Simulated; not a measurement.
# Molecular dynamics of CH6AlF2N (part 5 of 5)

CH6AlF2N; UKS PBE0/STO-3G. It belongs to a series of runs on one base structure; here: dynamics from the start.

Geometry of the input (Å):
```
Al -0.7764  -0.7445  -0.7096
C  1.0166  -0.5237  0.6969
F  -0.3509  -1.1781  -2.2389
F  -1.9969  -1.5310  0.0655
H  0.2320  0.5436  0.2383
N  -0.6328  1.4419  -0.2717
H  1.8818  0.1402  0.7272
H  0.6920  -0.7052  1.7219
H  1.4336  -1.4736  0.3360
H  -0.2560  2.1032  -0.9357
H  -1.2431  1.9273  0.3701
```

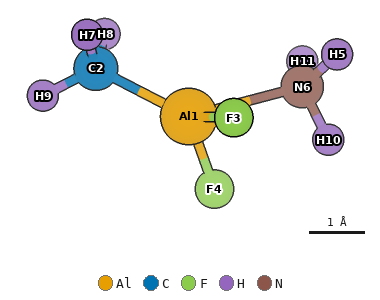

*The geometry at step 135 of the log (ball-and-stick view, seen at a tilt; atoms are numbered from 1 in the order of the input).*

### Trajectory as extended XYZ, continued
```
11
Properties=species:S:1:pos:R:3:forces:R:3 step=119 time_fs=59.5 energy=-14455.51695 temperature=1090.1
Al   -0.3641   -0.8118   -0.4500   -3.6025  -0.6250  -1.1622
C     1.1779   -1.2691    0.7574   -0.7547   1.7632   0.4441
F    -0.4169   -0.8332   -2.1728    0.8731  -0.0546   2.3456
F    -2.0274   -1.1228   -0.0334    2.8160  -0.1577  -0.0793
H    -0.6292    1.8244   -1.2235    1.5683   2.2207  -1.8981
N    -1.2513    1.2707   -0.6691   -5.3670   0.8791   3.9736
H     2.1098   -1.0245    0.2750    0.7933  -0.6712  -1.0747
H     1.2833   -0.5038    1.5742   -0.9469  -0.9826  -0.1097
H     1.2669   -2.2870    1.2155   -0.3700   0.9293  -0.5816
H    -2.2789    1.4372   -1.1031    2.8825  -1.4270  -0.1910
H    -1.5540    1.9579    0.1912    2.1078  -1.8742  -1.6669
11
Properties=species:S:1:pos:R:3:forces:R:3 step=121 time_fs=60.5 energy=-14455.71064 temperature=1253.7
Al   -0.3619   -0.8135   -0.4481   -3.5006  -0.6285  -1.0995
C     1.1703   -1.2821    0.7553   -0.7672   1.4856   0.1440
F    -0.4137   -0.8249   -2.1627    0.8820  -0.0918   2.1364
F    -2.0186   -1.1141   -0.0336    2.6247  -0.2173  -0.0205
H    -0.6831    1.8527   -1.2696    1.0886   1.4789  -1.3391
N    -1.2638    1.2646   -0.6756   -3.9866   1.5126   3.1525
H     2.0907   -1.0594    0.2580    1.0765  -0.5580  -1.3004
H     1.2917   -0.4948    1.5314   -0.9097  -0.7937   0.3628
H     1.2847   -2.2929    1.2226   -0.5612   0.9606  -0.4723
H    -2.2821    1.3974   -1.1163    2.4318  -1.2769   0.1348
H    -1.5266    1.9635    0.1815    1.6217  -1.8715  -1.6985
11
Properties=species:S:1:pos:R:3:forces:R:3 step=124 time_fs=62.0 energy=-14456.10757 temperature=1588.9
Al   -0.3609   -0.8163   -0.4460   -3.2011  -0.5615  -0.9823
C     1.1578   -1.2994    0.7522   -0.0849   1.4287  -1.2082
F    -0.4081   -0.8125   -2.1455    0.8872  -0.1664   1.7373
F    -2.0028   -1.1012   -0.0340    2.2079  -0.3069   0.0960
H    -0.7480    1.9163   -1.3579   -0.3358  -0.8325   0.7240
N    -1.2869    1.2576   -0.6819    0.7670   2.4035  -0.0566
H     2.0801   -1.1217    0.2099    0.4600  -0.4492  -0.8943
H     1.2886   -0.4944    1.4752   -0.6066  -0.2444   1.0052
H     1.3008   -2.2857    1.2255   -0.7586   0.4278  -0.0755
H    -2.2477    1.3158   -1.1337    0.2643  -0.8622   0.1023
H    -1.4589    1.9404    0.1391    0.4005  -0.8368  -0.4480
11
Properties=species:S:1:pos:R:3:forces:R:3 step=126 time_fs=63.0 energy=-14456.05532 temperature=1546.3
Al   -0.3617   -0.8185   -0.4450   -2.9148  -0.4608  -0.8738
C     1.1494   -1.3095    0.7491    0.5472   1.5825  -2.3048
F    -0.4038   -0.8044   -2.1329    0.8869  -0.2214   1.4095
F    -1.9908   -1.0928   -0.0342    1.8394  -0.3760   0.1933
H    -0.7931    1.9521   -1.4112   -0.7395  -1.9156   1.6865
N    -1.3022    1.2548   -0.6858    3.9074   1.9657  -2.2832
H     2.0795   -1.1687    0.1666   -0.2961  -0.3241  -0.2735
H     1.2789   -0.4978    1.4488   -0.3112   0.0881   1.2057
H     1.3027   -2.2750    1.2260   -0.8133  -0.1535   0.2661
H    -2.2184    1.2504   -1.1441   -1.6175  -0.6379  -0.1496
H    -1.4072    1.9136    0.1037   -0.4883   0.4530   1.1239
11
Properties=species:S:1:pos:R:3:forces:R:3 step=128 time_fs=64.0 energy=-14455.87719 temperature=1398.2
Al   -0.3636   -0.8208   -0.4443   -2.5567  -0.3333  -0.7273
C     1.1413   -1.3183    0.7441    1.0139   1.7635  -3.0578
F    -0.3990   -0.7964   -2.1196    0.8832  -0.2723   1.0312
F    -1.9779   -1.0845   -0.0344    1.3985  -0.4589   0.3054
H    -0.8451    1.9700   -1.4487   -0.7030  -2.3507   2.0415
N    -1.3148    1.2535   -0.6912    5.5188   1.2024  -4.0071
H     2.0761   -1.2187    0.1206   -0.9097  -0.1184   0.3635
H     1.2662   -0.5005    1.4338   -0.0227   0.2106   1.1193
H     1.2969   -2.2657    1.2290   -0.8342  -0.6502   0.5356
H    -2.2042    1.1789   -1.1556   -2.6557  -0.5313  -0.0893
H    -1.3600    1.8909    0.0790   -1.1325   1.5386   2.4851
11
Properties=species:S:1:pos:R:3:forces:R:3 step=130 time_fs=65.0 energy=-14455.88680 temperature=1405.6
Al   -0.3663   -0.8232   -0.4439   -2.1236  -0.1906  -0.5412
C     1.1341   -1.3257    0.7367    1.2053   1.7922  -3.1694
F    -0.3938   -0.7885   -2.1058    0.8765  -0.3157   0.6041
F    -1.9643   -1.0766   -0.0343    0.8841  -0.5584   0.4322
H    -0.9036    1.9658   -1.4670   -0.3613  -2.1399   1.7914
N    -1.3237    1.2529   -0.6994    4.9508   0.8334  -4.4551
H     2.0642   -1.2698    0.0780   -1.1820   0.1327   0.8399
H     1.2533   -0.5014    1.4294    0.2157   0.0798   0.7616
H     1.2830   -2.2624    1.2370   -0.8644  -0.8088   0.5967
H    -2.2143    1.1023   -1.1676   -2.1178  -0.3219   0.6365
H    -1.3235    1.8823    0.0772   -1.4834   1.4971   2.5034
11
Properties=species:S:1:pos:R:3:forces:R:3 step=132 time_fs=66.0 energy=-14456.03686 temperature=1530.0
Al   -0.3698   -0.8257   -0.4437   -1.6167  -0.0322  -0.3245
C     1.1278   -1.3317    0.7268    1.0842   1.5362  -2.5986
F    -0.3882   -0.7808   -2.0917    0.8685  -0.3512   0.1341
F    -1.9503   -1.0688   -0.0340    0.2939  -0.6715   0.5738
H    -0.9655    1.9415   -1.4686    0.2230  -1.2156   0.8500
N    -1.3293    1.2530   -0.7106    3.0141   0.5507  -3.1072
H     2.0413   -1.3197    0.0434   -1.0606   0.3716   1.0617
H     1.2423   -0.5016    1.4321    0.3980  -0.2032   0.2498
H     1.2609   -2.2665    1.2505   -0.9133  -0.5429   0.3866
H    -2.2441    1.0228   -1.1733   -0.6126   0.1517   1.6317
H    -1.3011    1.8874    0.0985   -1.6784   0.4063   1.1425
11
Properties=species:S:1:pos:R:3:forces:R:3 step=135 time_fs=67.5 energy=-14455.95938 temperature=1464.9
Al   -0.3761   -0.8295   -0.4435   -0.7135   0.2330   0.0194
C     1.1199   -1.3386    0.7083    0.2555   0.7737  -0.8929
F    -0.3789   -0.7695   -2.0704    0.8601  -0.3933  -0.6240
F    -1.9290   -1.0579   -0.0331   -0.7310  -0.8415   0.8144
H    -1.0519    1.8887   -1.4614    1.2548   1.3242  -1.7698
N    -1.3343    1.2535   -0.7306   -0.1393  -1.1727   1.1685
H     1.9896   -1.3874    0.0099   -0.2094   0.5869   0.8435
H     1.2335   -0.5063    1.4392    0.5898  -0.5694  -0.4759
H     1.2113   -2.2808    1.2764   -0.9290   0.2736  -0.2613
H    -2.2954    0.9082   -1.1508    1.4213   0.9921   2.4195
H    -1.2977    1.8986    0.1456   -1.6592  -1.2065  -1.2413
11
Properties=species:S:1:pos:R:3:forces:R:3 step=137 time_fs=68.5 energy=-14455.81813 temperature=1348.1
Al   -0.3806   -0.8319   -0.4434   -0.0142   0.4246   0.2282
C     1.1149   -1.3422    0.6949   -0.6401   0.2826   0.3612
F    -0.3721   -0.7622   -2.0566    0.8592  -0.4198  -1.1419
F    -1.9153   -1.0512   -0.0319   -1.4936  -0.9341   0.9925
H    -1.0962    1.8654   -1.4736    1.4175   2.4622  -2.9272
N    -1.3374    1.2530   -0.7435   -1.2562  -2.2743   3.3945
H     1.9515   -1.4258   -0.0019    0.6313   0.5779   0.3924
H     1.2343   -0.5158    1.4392    0.6755  -0.6150  -0.7626
H     1.1671   -2.2881    1.2914   -0.8421   0.7277  -0.6917
H    -2.3154    0.8424   -1.1080    2.0827   1.3637   2.2943
H    -1.3153    1.8939    0.1655   -1.4199  -1.5954  -2.1396
11
Properties=species:S:1:pos:R:3:forces:R:3 step=139 time_fs=69.5 energy=-14455.92389 temperature=1436.7
Al   -0.3851   -0.8342   -0.4433    0.7439   0.6259   0.3982
C     1.1095   -1.3457    0.6818   -1.5098  -0.0555   1.2752
F    -0.3649   -0.7552   -2.0434    0.8620  -0.4476  -1.6508
F    -1.9023   -1.0449   -0.0303   -2.2905  -0.9987   1.1821
H    -1.1274    1.8645   -1.5125    0.8291   1.8646  -2.0647
N    -1.3413    1.2511   -0.7541   -1.0961  -1.9616   3.2708
H     1.9193   -1.4588   -0.0101    1.3794   0.4516  -0.0851
H     1.2417   -0.5310    1.4321    0.7325  -0.4559  -0.8181
H     1.1150   -2.2887    1.3000   -0.6788   0.9216  -0.9725
H    -2.3159    0.7895   -1.0434    2.0944   1.4515   1.7542
H    -1.3464    1.8742    0.1654   -1.0663  -1.3959  -2.2895
11
Properties=species:S:1:pos:R:3:forces:R:3 step=141 time_fs=70.5 energy=-14456.14249 temperature=1620.2
Al   -0.3894   -0.8362   -0.4429    1.5192   0.8327   0.5168
C     1.1028   -1.3491    0.6696   -1.9639  -0.2398   1.4806
F    -0.3573   -0.7484   -2.0310    0.8667  -0.4747  -2.1329
F    -1.8904   -1.0392   -0.0280   -3.0789  -1.0288   1.3770
H    -1.1507    1.8809   -1.5704   -0.0207   0.2563   0.0396
N    -1.3459    1.2478   -0.7625   -0.0897  -0.8173   1.3939
H     1.9001   -1.4875   -0.0188    1.6779   0.2787  -0.2890
H     1.2560   -0.5505    1.4172    0.7650  -0.1154  -0.6361
H     1.0563   -2.2807    1.2993   -0.4737   0.8067  -1.0342
H    -2.2967    0.7503   -0.9622    1.4440   1.1382   0.9104
H    -1.3877    1.8416    0.1438   -0.6457  -0.6368  -1.6261
11
Properties=species:S:1:pos:R:3:forces:R:3 step=143 time_fs=71.5 energy=-14456.17484 temperature=1647.4
Al   -0.3932   -0.8379   -0.4425    2.2513   1.0432   0.5762
C     1.0946   -1.3528    0.6586   -1.7804  -0.2845   0.8836
F    -0.3492   -0.7418   -2.0197    0.8699  -0.4973  -2.5700
F    -1.8802   -1.0339   -0.0251   -3.8076  -1.0252   1.5678
H    -1.1742    1.8998   -1.6281   -0.6509  -1.1162   1.8258
N    -1.3506    1.2439   -0.7700    1.2229   0.0298  -0.8070
H     1.8965   -1.5134   -0.0301    1.3599   0.1416  -0.0691
H     1.2777   -0.5710    1.3964    0.7711   0.3110  -0.2857
H     0.9931   -2.2651    1.2889   -0.2717   0.4088  -0.8576
H    -2.2640    0.7217   -0.8724    0.2541   0.3594  -0.0736
H    -1.4351    1.8031    0.1072   -0.2184   0.6294  -0.1903
11
Properties=species:S:1:pos:R:3:forces:R:3 step=146 time_fs=73.0 energy=-14455.85379 temperature=1377.5
Al   -0.3972   -0.8398   -0.4413    3.1296   1.3757   0.5442
C     1.0799   -1.3587    0.6432   -0.6110   0.0135  -0.6120
F    -0.3363   -0.7324   -2.0052    0.8617  -0.5200  -3.1084
F    -1.8685   -1.0270   -0.0191   -4.6865  -0.9624   1.8105
H    -1.2218    1.9066   -1.6801   -1.0521  -1.9474   2.7930
N    -1.3558    1.2382   -0.7826    2.5638   0.2636  -2.6526
H     1.9130   -1.5500   -0.0466    0.1939   0.0248   0.6478
H     1.3238   -0.5952    1.3612    0.6620   0.7118   0.1983
H     0.8939   -2.2362    1.2591   -0.0426  -0.4485  -0.2707
H    -2.2142    0.6819   -0.7416   -1.3029  -1.0784  -1.3058
H    -1.5092    1.7612    0.0540    0.2841   2.5673   1.9557
11
Properties=species:S:1:pos:R:3:forces:R:3 step=148 time_fs=74.0 energy=-14455.76110 temperature=1297.6
Al   -0.3985   -0.8405   -0.4403    3.4975   1.6118   0.4390
C     1.0693   -1.3626    0.6325    0.3465   0.4126  -1.1431
F    -0.3271   -0.7265   -1.9975    0.8404  -0.5316  -3.3721
F    -1.8636   -1.0230   -0.0140   -5.0819  -0.8783   1.9108
H    -1.2656    1.8890   -1.6826   -1.0624  -1.6813   2.2550
N    -1.3572    1.2346   -0.7930    2.0190   0.0144  -1.3330
H     1.9280   -1.5740   -0.0509   -0.5437  -0.0520   0.9714
H     1.3626   -0.6035    1.3394    0.4220   0.5852   0.2636
H     0.8270   -2.2211    1.2352    0.0870  -0.8553   0.1164
H    -2.1942    0.6447   -0.6683   -1.1554  -1.3592  -1.8149
H    -1.5558    1.7610    0.0386    0.6311   2.7336   1.7069
11
Properties=species:S:1:pos:R:3:forces:R:3 step=150 time_fs=75.0 energy=-14455.81027 temperature=1336.1
Al   -0.3986   -0.8406   -0.4392    3.6575   1.8490   0.2714
C     1.0590   -1.3662    0.6208    1.1422   0.7196  -0.9488
F    -0.3175   -0.7208   -1.9915    0.8034  -0.5441  -3.5478
F    -1.8613   -1.0195   -0.0080   -5.2985  -0.7569   1.9370
H    -1.3195    1.8556   -1.6641   -0.9715  -0.7280   0.7128
N    -1.3572    1.2310   -0.8043    0.5393  -0.6029   2.0260
H     1.9380   -1.5985   -0.0461   -0.9974  -0.1609   1.0059
H     1.4053   -0.6063    1.3199    0.0216   0.1785   0.1252
H     0.7609   -2.2139    1.2123    0.2836  -0.8709   0.3057
H    -2.1847    0.5949   -0.6123   -0.2245  -0.9097  -2.0990
H    -1.5963    1.7863    0.0387    1.0442   1.8264   0.2115
```

### Summary

| quantity | value |
| --- | --- |
| outcome | finished |
| mean temperature over the second half | 1547 K |
| trajectory | 150 steps, 75 fs |
| ensemble | nve |
| temperature in the input | 300.0 K |
| time step | 0.5 fs |
| potential energy (last step) | −14455.8103 eV |
| mean-field energy (last step) | −14455.8103 eV |
| largest force (length of the vector) (last step) | 5.692 eV/Å |
| wall time | 8 min |
| peak memory | 0.13 GiB |

### Notes

So short a trajectory is not equilibrated.

Hardware: one thread of Arm Neoverse V1. The host was shared with other jobs. The program was a development build.
